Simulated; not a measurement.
# Geometry relaxation of C₂H₅AlBN (charge +1) (part 1 of 2)

System: C₂H₅AlBN, charge +1, multiplicity 2.
Method: wB97X-V/def2-SVP, UKS.

The geometry comes from this level: PBE0-D4/def2-TZVP. Figures and captions count atoms from 1; the log counts them from 0 in places.

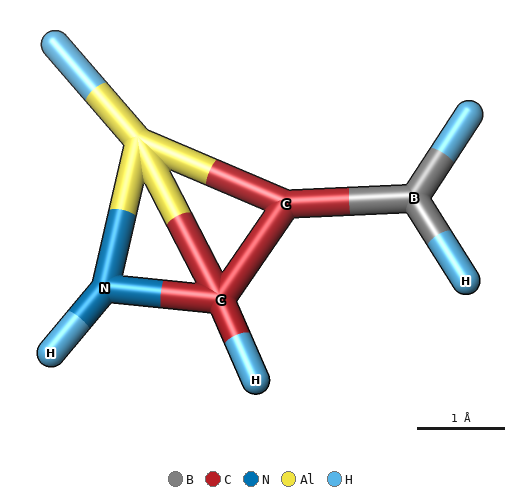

Figure 1. The starting structure (stick view, seen at an oblique angle). Sticks mark near contacts.

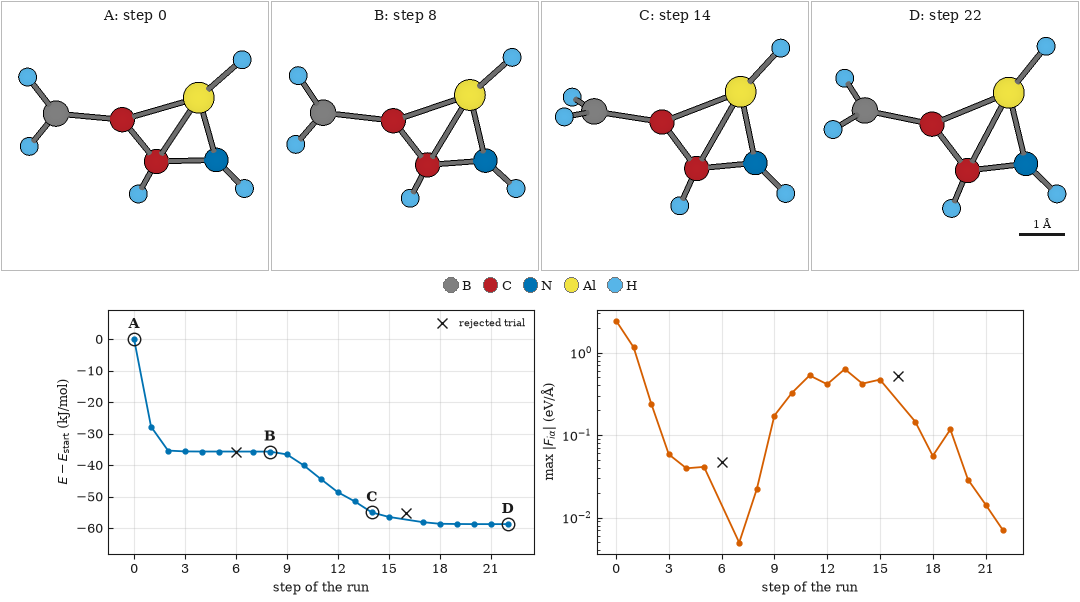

Figure 2. Frames of the relaxation (ball-and-stick view, seen at a tilt) above the curves, on which the letters mark them (the first geometry is step 0 here and step 1 in the log).

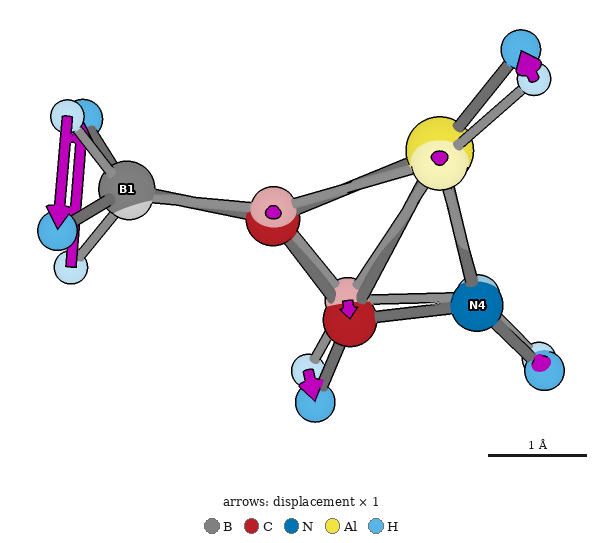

Figure 3. Start (faint) and end (solid) with the displacements as pink arrows, at true length (ball-and-stick view, seen at a tilt). The two geometries are laid on each other by the best rigid fit. Over 22 geometry steps the energy falls by 58.7 kJ/mol. Largest force component: 2.4 eV/Å at the start, 0.007 eV/Å at the end. The line search rejected the trial steps at points 6, 16 (counted from 0) and went back. H6 moves most after the best rigid fit: 1.53 Å. By element the largest moves are H 1.53 Å, C 0.20 Å, Al 0.17 Å, N 0.10 Å, B 0.07 Å. Among the contacts that change: C3–Al5 2.223 → 2.343 Å, C2–Al5 1.916 → 1.982 Å, N4–Al5 1.853 → 1.906 Å, B1–C2 1.492 → 1.528 Å. Among the angles that change: B1–C2–Al5 153.2° → 141.2°, B1–C2–C3 124.0° → 133.3°, N4–Al5–H10 129.6° → 135.7°. (Atoms are counted from 1 in the order of the input.)

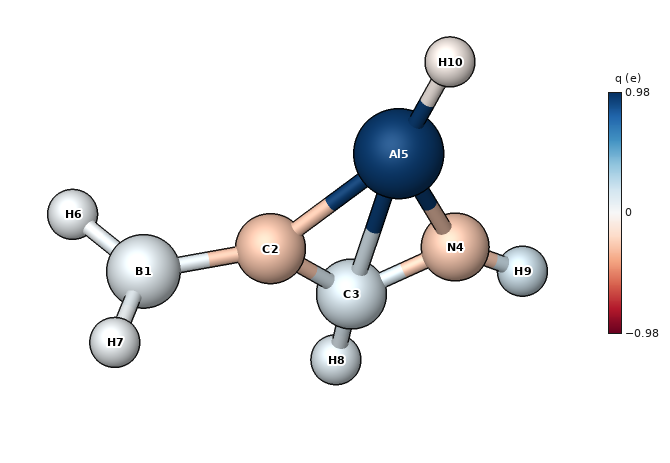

Figure 4. Mulliken charges, as the colour of each atom (ball-and-stick view, seen at a tilt; atoms are numbered from 1 in the order of the input). By element: B +0.09, C −0.26 to +0.14, N −0.26, Al +0.93 and H −0.06 to +0.19 e.

The input that produced these results follows, with the program's output.

Input
```yaml
crystal:
  periodic: [false, false, false]
  atoms:
    - {symbol: B, position_ang: [-1.253000, 0.576700, -1.418700]}
    - {symbol: C, position_ang: [-0.143800, 0.242800, -0.478800]}
    - {symbol: C, position_ang: [-0.315000, -0.471300, 0.702300]}
    - {symbol: N, position_ang: [0.820900, -0.673500, 1.422800]}
    - {symbol: Al, position_ang: [1.688500, 0.264900, 0.080500]}
    - {symbol: H, position_ang: [-2.375700, 0.217000, -1.161700]}
    - {symbol: H, position_ang: [-1.076200, 1.195400, -2.432600]}
    - {symbol: H, position_ang: [-1.273000, -0.859200, 1.061700]}
    - {symbol: H, position_ang: [0.792000, -1.179400, 2.289700]}
    - {symbol: H, position_ang: [3.218400, 0.635500, -0.062200]}
basis:
  gaussian:
    orbitals: def2-SVP
total_charge: 1
magnetization:
  spin_polarized: true
  initial_magnetization: 1
hamiltonian:
  xc: {name: wB97X-V}
relax: {}
```

Command:
```bash
dft run molecule.yaml --threads 1 --pin off --max-ram 3480MiB --events-out events.jsonl --progress --plain --runs-dir runs
```

What the program printed
```
The last accepted step is kept in runs//last_step.txt (removed where the run ends without a failure and the disk answers)
Functional definition: wB97X-V
  name "wB97X-V"
  parameter omega = 0.3/bohr
  parameter cx = 0.167
  parameter cx1 = 0.603
  parameter cx2 = 1.194
  parameter css0 = 0.556
  parameter css1 = -0.257
  parameter cos0 = 1.219
  parameter cos1 = -1.850
  parameter b = 6.0
  parameter c = 0.01
  exchange = spin_sum(e_x_unif_sr(omega)*poly(b97_u_x, 1 - cx, cx1, cx2)) + cx*exact_x_sr(omega) + exact_x_lr(omega)
  correlation = spin_sum(e_c_pw_same_spin*poly(b97_u_same, css0, css1))
      + integral(e_c_pw_opposite_spin*poly(b97_u_opposite, cos0, cos1)) + vv10(b, c)
1103 factors; integrals over basis functions are off by at most 3.5e-4 eV
336 factors; integrals over basis functions are off by at most 1.1e-6 eV
mean field evaluation 1: about -10890.1631 eV, gradient 4.4e1 eV
mean field evaluation 2: about -10888.3955 eV, gradient 5.0e1 eV
mean field evaluation 4: about -10901.6828 eV, gradient 5.0e0 eV
mean field evaluation 8: about -10901.8728 eV, gradient 2.0e-1 eV
mean field evaluation 16: about -10901.8735 eV, gradient 5.6e-4 eV
mean field -10901.87349663 eV, -400.6364614461 hartree, gradient 6.5e-5 eV, S^2 0.774536; 2 other end points of the search recorded, 0 dependent functions left out
the calculation of the forces begins
reference -10901.87349457 eV, -400.6364613704 hartree; 21, 20 occupied and 78, 79 virtual orbitals, 1103 factors
relax step   1: F+E_penalty+E_count = -10901.87349663 eV  Δ(F+E_penalty+E_count) = +0.000e0 eV  max|allowed force component| = 2.446e0 eV/Å  Δτ_max = 0.0000 Å  (50 SCF iters, accepted)
these checks for a lower state are left out or cut short: starts, cluster_reference, orbital_swaps, neighbouring_geometries, increment
1103 factors; integrals over basis functions are off by at most 3.6e-4 eV
336 factors; integrals over basis functions are off by at most 1.1e-6 eV
mean field evaluation 32: about -10902.1617 eV, gradient 2.7e-5 eV
mean field -10902.16168027 eV, -400.6470519994 hartree, gradient 2.7e-5 eV, S^2 0.772502; 0 other end points of the search recorded, 0 dependent functions left out
[... from here on the field's lines of each further geometry are left out, up to the last ...]
relax step   2: F+E_penalty+E_count = -10902.16168027 eV  Δ(F+E_penalty+E_count) = -2.882e-1 eV  max|allowed force component| = 1.160e0 eV/Å  Δτ_max = 0.0524 Å  (41 SCF iters, accepted)
relax step   3: F+E_penalty+E_count = -10902.24033955 eV  Δ(F+E_penalty+E_count) = -7.866e-2 eV  max|allowed force component| = 2.413e-1 eV/Å  Δτ_max = 0.0502 Å  (41 SCF iters, accepted)
relax step   4: F+E_penalty+E_count = -10902.24309086 eV  Δ(F+E_penalty+E_count) = -2.751e-3 eV  max|allowed force component| = 5.837e-2 eV/Å  Δτ_max = 0.0171 Å  (39 SCF iters, accepted)
relax step   5: F+E_penalty+E_count = -10902.24348047 eV  Δ(F+E_penalty+E_count) = -3.896e-4 eV  max|allowed force component| = 3.958e-2 eV/Å  Δτ_max = 0.0103 Å  (37 SCF iters, accepted)
relax step   6: F+E_penalty+E_count = -10902.24348373 eV  Δ(F+E_penalty+E_count) = -3.262e-6 eV  max|allowed force component| = 4.117e-2 eV/Å  Δτ_max = 0.0028 Å  (33 SCF iters, accepted)
relax step   7: F+E_penalty+E_count = -10902.24344136 eV  Δ(F+E_penalty+E_count) = +4.238e-5 eV  max|allowed force component| = 4.779e-2 eV/Å  Δτ_max = 0.0069 Å  (38 SCF iters, rejected (line search))
relax step   8: F+E_penalty+E_count = -10902.24361491 eV  Δ(F+E_penalty+E_count) = -1.312e-4 eV  max|allowed force component| = 4.967e-3 eV/Å  Δτ_max = 0.0034 Å  (39 SCF iters, accepted)
relax step   9: F+E_penalty+E_count = -10902.24376707 eV  Δ(F+E_penalty+E_count) = -1.522e-4 eV  max|allowed force component| = 2.212e-2 eV/Å  Δτ_max = 0.0263 Å  (39 SCF iters, accepted)
relax step  10: F+E_penalty+E_count = -10902.25292054 eV  Δ(F+E_penalty+E_count) = -9.153e-3 eV  max|allowed force component| = 1.724e-1 eV/Å  Δτ_max = 0.1500 Å  (43 SCF iters, accepted)
relax step  11: F+E_penalty+E_count = -10902.28930665 eV  Δ(F+E_penalty+E_count) = -3.639e-2 eV  max|allowed force component| = 3.255e-1 eV/Å  Δτ_max = 0.2000 Å  (43 SCF iters, accepted)
relax step  12: F+E_penalty+E_count = -10902.33403200 eV  Δ(F+E_penalty+E_count) = -4.473e-2 eV  max|allowed force component| = 5.291e-1 eV/Å  Δτ_max = 0.1951 Å  (41 SCF iters, accepted)
relax step  13: F+E_penalty+E_count = -10902.37724587 eV  Δ(F+E_penalty+E_count) = -4.321e-2 eV  max|allowed force component| = 4.137e-1 eV/Å  Δτ_max = 0.2000 Å  (41 SCF iters, accepted)
relax step  14: F+E_penalty+E_count = -10902.40771461 eV  Δ(F+E_penalty+E_count) = -3.047e-2 eV  max|allowed force component| = 6.321e-1 eV/Å  Δτ_max = 0.1950 Å  (39 SCF iters, accepted)
relax step  15: F+E_penalty+E_count = -10902.44382343 eV  Δ(F+E_penalty+E_count) = -3.611e-2 eV  max|allowed force component| = 4.209e-1 eV/Å  Δτ_max = 0.2000 Å  (40 SCF iters, accepted)
relax step  16: F+E_penalty+E_count = -10902.45862970 eV  Δ(F+E_penalty+E_count) = -1.481e-2 eV  max|allowed force component| = 4.708e-1 eV/Å  Δτ_max = 0.1953 Å  (38 SCF iters, accepted)
relax step  17: F+E_penalty+E_count = -10902.44601649 eV  Δ(F+E_penalty+E_count) = +1.261e-2 eV  max|allowed force component| = 5.171e-1 eV/Å  Δτ_max = 0.2000 Å  (38 SCF iters, rejected (line search))
relax step  18: F+E_penalty+E_count = -10902.47583172 eV  Δ(F+E_penalty+E_count) = -1.720e-2 eV  max|allowed force component| = 1.460e-1 eV/Å  Δτ_max = 0.0958 Å  (37 SCF iters, accepted)
relax step  19: F+E_penalty+E_count = -10902.48120305 eV  Δ(F+E_penalty+E_count) = -5.371e-3 eV  max|allowed force component| = 5.598e-2 eV/Å  Δτ_max = 0.1000 Å  (39 SCF iters, accepted)
relax step  20: F+E_penalty+E_count = -10902.48193623 eV  Δ(F+E_penalty+E_count) = -7.332e-4 eV  max|allowed force component| = 1.171e-1 eV/Å  Δτ_max = 0.0437 Å  (38 SCF iters, accepted)
relax step  21: F+E_penalty+E_count = -10902.48232536 eV  Δ(F+E_penalty+E_count) = -3.891e-4 eV  max|allowed force component| = 2.891e-2 eV/Å  Δτ_max = 0.0085 Å  (32 SCF iters, accepted)
relax step  22: F+E_penalty+E_count = -10902.48234389 eV  Δ(F+E_penalty+E_count) = -1.853e-5 eV  max|allowed force component| = 1.440e-2 eV/Å  Δτ_max = 0.0014 Å  (28 SCF iters, accepted)
the calculation of the forces begins
reference -10902.48234605 eV, -400.6588362494 hartree; 21, 20 occupied and 78, 79 virtual orbitals, 1103 factors
relax step  23: F+E_penalty+E_count = -10902.48234812 eV  Δ(F+E_penalty+E_count) = -4.230e-6 eV  max|allowed force component| = 6.975e-3 eV/Å  Δτ_max = 0.0011 Å  (28 SCF iters, accepted)
1103 factors; integrals over basis functions are off by at most 3.5e-4 eV
336 factors; integrals over basis functions are off by at most 9.7e-7 eV
mean field -10902.48234812 eV, -400.6588363255 hartree, gradient 3.4e-5 eV, S^2 0.766599; 1 other end points of the search recorded, 0 dependent functions left out
the calculation of the forces begins
reference -10902.48234605 eV, -400.6588362494 hartree; 21, 20 occupied and 78, 79 virtual orbitals, 1103 factors
Total energy: -10902.48234605 eV, -400.6588362494 hartree
Atom 0 at    -1.241044     0.553316    -1.490482 Å, force     0.000223     0.000022     0.000134 eV/Å
Atom 1 at    -0.246198     0.148565    -0.403621 Å, force    -0.002064     0.000473    -0.001478 eV/Å
Atom 2 at    -0.394871    -0.375835     0.905310 Å, force    -0.005421     0.001350    -0.003886 eV/Å
Atom 3 at     0.790012    -0.579769     1.499656 Å, force     0.006975    -0.001985     0.005618 eV/Å
Atom 4 at     1.701614     0.059845    -0.046583 Å, force     0.000040    -0.000019    -0.000043 eV/Å
Atom 5 at    -1.579740    -0.254694    -2.322363 Å, force    -0.000020    -0.000061    -0.000136 eV/Å
Atom 6 at    -1.632391     1.694864    -1.548220 Å, force    -0.000114     0.000070     0.000053 eV/Å
Atom 7 at    -1.340677    -0.605922     1.419142 Å, force    -0.000757     0.000043    -0.000108 eV/Å
Atom 8 at     0.841860    -0.955261     2.447723 Å, force     0.000459     0.000070    -0.000056 eV/Å
Atom 9 at     3.184534     0.263790    -0.457562 Å, force     0.000680     0.000037    -0.000098 eV/Å
Dipole moment:     0.223578    -0.136943     0.359843 e Å
```

Trajectory as extended XYZ (Å, eV, eV/Å), 23 frames, from step=1 to step=23
```
10
Properties=species:S:1:pos:R:3:forces:R:3 step=1 energy=-10901.87350
B    -1.2530    0.5767   -1.4187   -2.2110   0.6579  -1.8603
C    -0.1438    0.2428   -0.4788    2.1998   0.0374   0.6528
C    -0.3150   -0.4713    0.7023   -0.3456  -1.4222   2.3491
N     0.8209   -0.6735    1.4228   -1.5499   0.4947  -1.3615
Al    1.6885    0.2649    0.0805    2.4461   0.9099  -0.7782
H    -2.3757    0.2170   -1.1617   -0.0006  -0.0481   0.0831
H    -1.0762    1.1954   -2.4326    0.1349   0.0242   0.0019
H    -1.2730   -0.8592    1.0617   -0.2840  -0.1579   0.1815
H     0.7920   -1.1794    2.2897   -0.0029  -0.4213   0.7287
H     3.2184    0.6355   -0.0622   -0.3868  -0.0745   0.0028
10
Properties=species:S:1:pos:R:3:forces:R:3 step=2 energy=-10902.16168
B    -1.2750    0.5882   -1.4458   -0.7412   0.2364  -0.6510
C    -0.1298    0.2362   -0.4627    0.5330   0.1312  -0.0542
C    -0.3300   -0.4916    0.7324   -0.1059  -0.6887   1.1601
N     0.8099   -0.6723    1.4173   -0.9621  -0.0295  -0.2635
Al    1.7336    0.2761    0.0757    1.1325   0.4800  -0.4615
H    -2.3964    0.2255   -1.1831    0.0343  -0.0173   0.0412
H    -1.0681    1.2092   -2.4539    0.0831   0.0017   0.0240
H    -1.2895   -0.8864    1.1034   -0.0379  -0.0227   0.0262
H     0.7914   -1.1840    2.2975    0.1027  -0.0842   0.1793
H     3.2370    0.6479   -0.0777   -0.0384  -0.0069  -0.0007
10
Properties=species:S:1:pos:R:3:forces:R:3 step=3 energy=-10902.24034
B    -1.2919    0.5975   -1.4675   -0.0044   0.0119  -0.0227
C    -0.1378    0.2289   -0.4526   -0.0036   0.0072  -0.0097
C    -0.3513   -0.5127    0.7627    0.1348  -0.0349   0.0955
N     0.7910   -0.6762    1.4177   -0.2413  -0.1133   0.1212
Al    1.7679    0.2915    0.0606    0.0304   0.0863  -0.1409
H    -2.4114    0.2341   -1.2030   -0.0033   0.0164  -0.0293
H    -1.0434    1.2204   -2.4655   -0.0041  -0.0097   0.0156
H    -1.3068   -0.9123    1.1427    0.0096   0.0218  -0.0314
H     0.7994   -1.1870    2.3049    0.0782   0.0217  -0.0124
H     3.2675    0.6648   -0.0969    0.0037  -0.0073   0.0141
10
Properties=species:S:1:pos:R:3:forces:R:3 step=4 energy=-10902.24309
B    -1.2927    0.5987   -1.4697    0.0203  -0.0096   0.0258
C    -0.1420    0.2262   -0.4490   -0.0394  -0.0155   0.0019
C    -0.3509   -0.5177    0.7694    0.0451   0.0181   0.0093
N     0.7894   -0.6791    1.4226   -0.0584  -0.0308   0.0243
Al    1.7648    0.2954    0.0525   -0.0114   0.0194  -0.0331
H    -2.4168    0.2415   -1.2175    0.0028   0.0051  -0.0080
H    -1.0362    1.2217   -2.4649    0.0103   0.0003   0.0022
H    -1.3065   -0.9158    1.1487   -0.0074   0.0047  -0.0197
H     0.8085   -1.1879    2.3105    0.0337   0.0113  -0.0082
H     3.2655    0.6659   -0.0997    0.0042  -0.0030   0.0058
10
Properties=species:S:1:pos:R:3:forces:R:3 step=5 energy=-10902.24348
B    -1.2927    0.5983   -1.4693    0.0124  -0.0099   0.0080
C    -0.1464    0.2229   -0.4465   -0.0271   0.0209   0.0058
C    -0.3525   -0.5167    0.7748    0.0050  -0.0396  -0.0342
N     0.7891   -0.6805    1.4229    0.0135   0.0167   0.0144
Al    1.7606    0.2983    0.0475   -0.0068  -0.0144   0.0059
H    -2.4197    0.2454   -1.2250    0.0018   0.0032  -0.0027
H    -1.0262    1.2208   -2.4622   -0.0001   0.0028  -0.0018
H    -1.3079   -0.9175    1.1513   -0.0064   0.0165   0.0063
H     0.8165   -1.1888    2.3106    0.0062   0.0017  -0.0018
H     3.2623    0.6666   -0.1011    0.0015   0.0021   0.0001
```

The run behind this (10 atoms in its input) took 9.5 min of wall time on one thread of Arm Neoverse V1. The host was shared, so the time is rough. The program was a development build.
